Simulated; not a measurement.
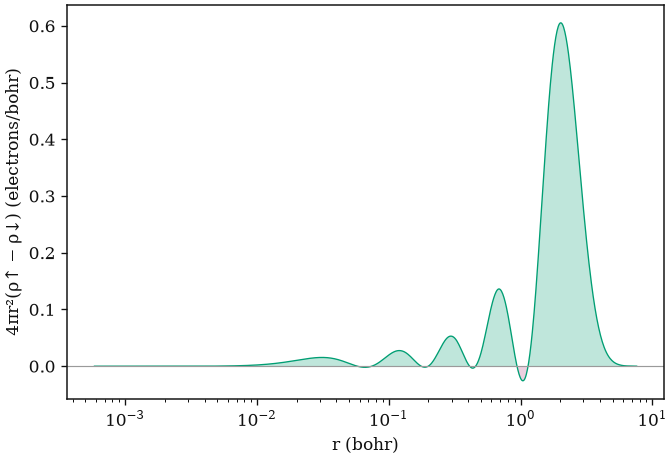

System: the radon ion Rn⁺, configuration [Xe] 4f14 5d10 6s2 6p5 (high spin). All numbers are computed, not measured: scalar-relativistic Kohn-Sham, r2SCAN, spin-polarised, spherical densities, finite nucleus (the in-house radial solver).

```
Z 86
configuration [Hg] 6p5
relativity scalar-relativistic
functional r2scan,r2scan
spin polarised
nucleus finite rms 5.6915 fm
c 137.035999084
```

Launched within a batch that task.json describes:
```bash
python run_ks.py task.json out
```

The plot shows the radial spin density.

**Read the plot.**

The curve integrates to 1 unpaired electron, held by 6p (+1). Its largest value, 0.605 electrons/bohr, lies near r = 2.0 bohr. Regions of the opposite sign hold 0.0036 electrons in all, from the polarisation of filled shells.

Cost: the run behind this needed 0.26 s (wall time) on one thread (processor not recorded).
